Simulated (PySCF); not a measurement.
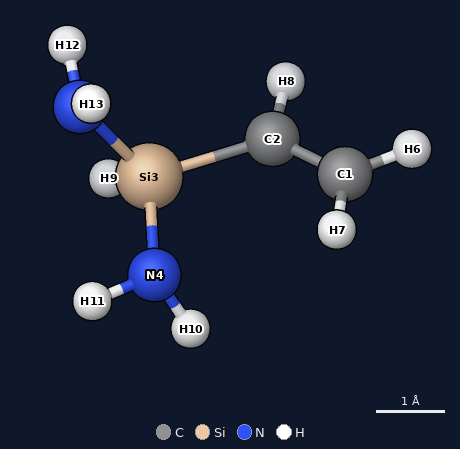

C$_{2}$H$_{8}$N$_{2}$Si, before the relaxation. A ball-and-stick model, seen at a tilt.

The start comes from GFN2-xTB. Its atoms were then displaced at random by about 0.01 Å.

The calculation used PySCF, PBE0-D3(BJ)/def2-SVP geometry optimisation, gas phase.

```xyz
13

C     1.8232    0.0638    1.1392
C     1.3271   -0.3226   -0.0347
Si   -0.5115   -0.4228   -0.5261
N    -1.3706   -0.1773    0.9236
N    -1.0950    0.8064   -1.5820
H     2.8555    0.1515    1.3525
H     1.1504    0.3871    1.9313
H     2.0654   -0.5986   -0.7998
H    -0.7104   -1.6634   -1.2473
H    -1.2235   -0.7947    1.7146
H    -2.4058   -0.0505    0.8322
H    -0.7212    0.8450   -2.5022
H    -1.1777    1.7593   -1.2117
```

### What does the optimiser find from here?

The energy falls by 0.183 eV in 11 geometry steps. The atom that moves furthest after the best rigid fit is H13 (0.34 Å). By element the largest moves are H 0.34 Å, N 0.11 Å, C 0.10 Å, Si 0.04 Å. Near-neighbour distances that change, for instance: Si3–H9 1.449 → 1.502 Å, C1–H6 1.058 → 1.096 Å, N4–H11 1.047 → 1.014 Å, C2–Si3 1.906 → 1.876 Å. Bond angles that change, for instance: H10–N4–H11 106.6° → 111.2°, C1–C2–Si3 127.0° → 123.5°, N4–Si3–N5 104.4° → 106.5°. Among other motions, groups turn about Si3–N5 by about 25°.

Step by step:

```csv
step,"E − E(0), eV"
0,0.0000
1,-0.1023
2,-0.1381
3,-0.1577
4,-0.1666
5,-0.1732
6,-0.1788
7,-0.1811
8,-0.1819
9,-0.1825
10,-0.1827
11,-0.1829
```

The structure at the end:

```xyz
13

C     1.7538    0.1292    1.1401
C     1.3187   -0.3582   -0.0287
Si   -0.4889   -0.3922   -0.5288
N    -1.3752   -0.2730    0.9522
N    -1.0466    0.8962   -1.5395
H     2.8169    0.1634    1.4061
H     1.0521    0.5220    1.8852
H     2.0700   -0.7309   -0.7392
H    -0.7044   -1.6134   -1.3754
H    -1.1233   -0.8575    1.7411
H    -2.3791   -0.1391    0.9016
H    -1.0285    0.7783   -2.5454
H    -0.8598    1.8585   -1.2796
```

After the run, drawn alike:

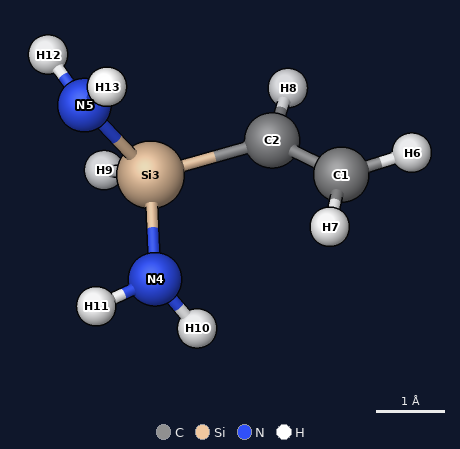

Timing: the PBE0-D3(BJ)/def2-SVP geometry optimisation behind this (13 atoms in its input) took 92 s of wall time on one thread of Arm Neoverse N1, with a peak memory of 0.48 GiB. The host was shared with other jobs.
